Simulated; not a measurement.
**C6H15NSi: density, localisation and related maps**

Input

```
crystal:
  periodic: [false, false, false]
  atoms:
    - {symbol: C, position_ang: [-0.368012, -2.284369, -1.808560]}
    - {symbol: C, position_ang: [-0.318113, -1.578982, -0.678758]}
    - {symbol: N, position_ang: [0.268311, -0.333938, -0.485699]}
    - {symbol: Si, position_ang: [1.684524, 0.116311, -1.391308]}
    - {symbol: C, position_ang: [-0.266401, 0.481906, 0.631489]}
    - {symbol: C, position_ang: [0.215130, -0.078614, 1.968270]}
    - {symbol: C, position_ang: [-1.793192, 0.497665, 0.577693]}
    - {symbol: C, position_ang: [0.214844, 1.921499, 0.484293]}
    - {symbol: H, position_ang: [-0.803362, -3.274203, -1.801850]}
    - {symbol: H, position_ang: [0.024726, -1.916966, -2.748975]}
    - {symbol: H, position_ang: [-0.765228, -2.010047, 0.214184]}
    - {symbol: H, position_ang: [2.195242, -1.103362, -2.055726]}
    - {symbol: H, position_ang: [1.419554, 1.154073, -2.425658]}
    - {symbol: H, position_ang: [2.740922, 0.652865, -0.490960]}
    - {symbol: H, position_ang: [1.306029, -0.054420, 2.021310]}
    - {symbol: H, position_ang: [-0.182999, 0.508019, 2.799954]}
    - {symbol: H, position_ang: [-0.107917, -1.112693, 2.106476]}
    - {symbol: H, position_ang: [-2.135888, 0.863340, -0.392638]}
    - {symbol: H, position_ang: [-2.184312, 1.157738, 1.355174]}
    - {symbol: H, position_ang: [-2.223158, -0.492169, 0.735508]}
    - {symbol: H, position_ang: [-0.216715, 2.532725, 1.279067]}
    - {symbol: H, position_ang: [-0.099668, 2.343838, -0.473149]}
    - {symbol: H, position_ang: [1.300382, 2.003284, 0.565365]}
basis:
  gaussian: {orbitals: def2-TZVPP}
hamiltonian: {xc: pbe0, dispersion: d4}
output: {orbitals: {seedname: orbitals}}
```

Command:

```sh
dft run in.yaml --threads 4 --pin off --events-out ev --progress --plain --max-ram 66560MiB --backend cuda --devices 0, --max-vram 37GiB
```

Geometry: PBE0-D4/def2-TZVP.

The calculation used RKS PBE0-D4/def2-TZVPP.

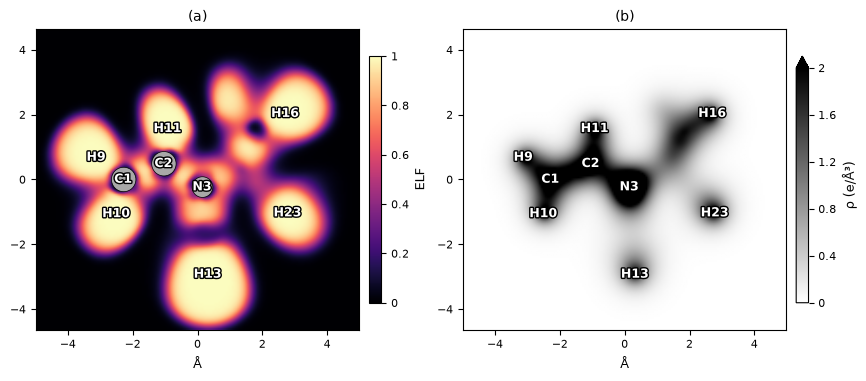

Figure 1. (a) ELF; (b) total electron density on the plane of atoms N3, C2 and H11. Grey discs cover the atomic cores in the ELF map.

**What does the map show?**

- The plane passes through C, N and H nuclei.
- C–C (1.33 Å): ρ at the midpoint is about 2.4 e/Å³; the ELF peaks at about 0.95 between the atoms: a short, multiple covalent bond.
- C–N (1.39 Å): the density is about 2.2 e/Å³ at the midpoint; the ELF peaks at about 0.90 between the atoms; localised, covalent bonding.
- C–H (1.08 Å): ρ is about 2 e/Å³ halfway; the ELF climbs to about 1 towards the hydrogen, as it does in any bond to H; an ordinary covalent bond to hydrogen.

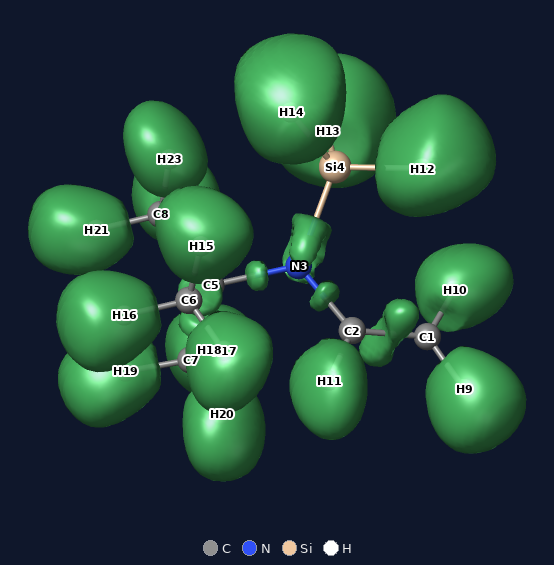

Figure 2. Isosurface of the electron localisation function at 0.85 (green), seen across its widest extent. Core shells and regions of very low density are left out.

**Where are the electrons localised?**

The ELF exceeds this value in four regions between bonded C–C atoms (shared pairs), two regions between bonded C–N atoms (shared pairs), one region between bonded N–Si atoms (shared pairs) and 15 regions around hydrogen nuclei.

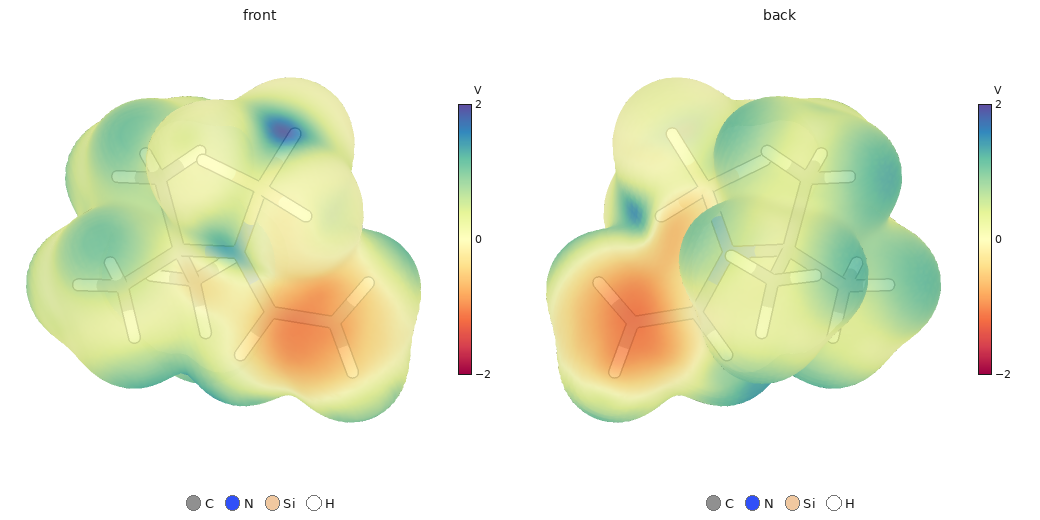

Figure 3. The electrostatic potential painted on the density surface at 0.004 e/bohr³, seen from the front and from behind; the colour scale runs from red (negative) to blue (positive).

**Which sites attract a positive test charge, and which a negative one?**

A positive charge is drawn to the negative regions and a negative charge to the positive ones. The most negative region (about −1.1 V, or −25 kcal/mol for a unit charge) lies over the π face of C1 and C2, the most positive (about +1.5 V, or +35 kcal/mol for a unit charge) over Si4.

Cost: the PBE0-D4/def2-TZVPP single point behind this (23 atoms in its input) took 6.5 s of wall time on one NVIDIA H100 GPU, with 4 threads of AMD EPYC 7R13. The host and GPU were shared with other jobs. The program was a development build.
